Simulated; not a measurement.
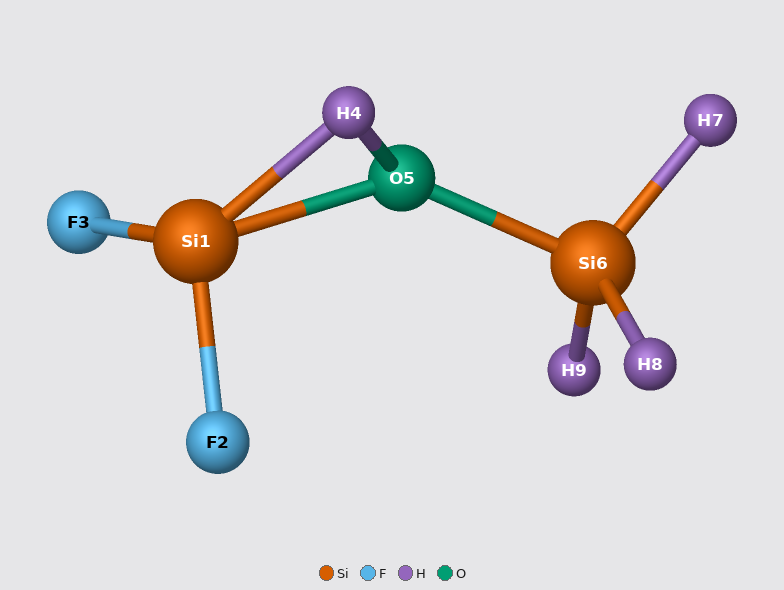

Sticks follow a distance rule. Harmonic vibrations computed with RKS PBE0-D4/def2-TZVP at a stationary point of the same level.

Q: Is this a minimum or a saddle point?

A: A first-order saddle point: one imaginary frequency, 1499i cm⁻¹.

Q: List the wavenumbers.

A: 21 modes: 1499i, 57, 62, 99, 222, 287, 376, 550, 635, 711, 723, 820, 869, 898, 945, 955, 971, 1929, 2251, 2262, 2270 cm⁻¹.

Run time: the PBE0-D4/def2-TZVP vibrational analysis behind this (9 atoms in its input) needed 93 s of wall time on 4 threads of Arm Neoverse V2. The host was shared with other jobs. The program was a development build.
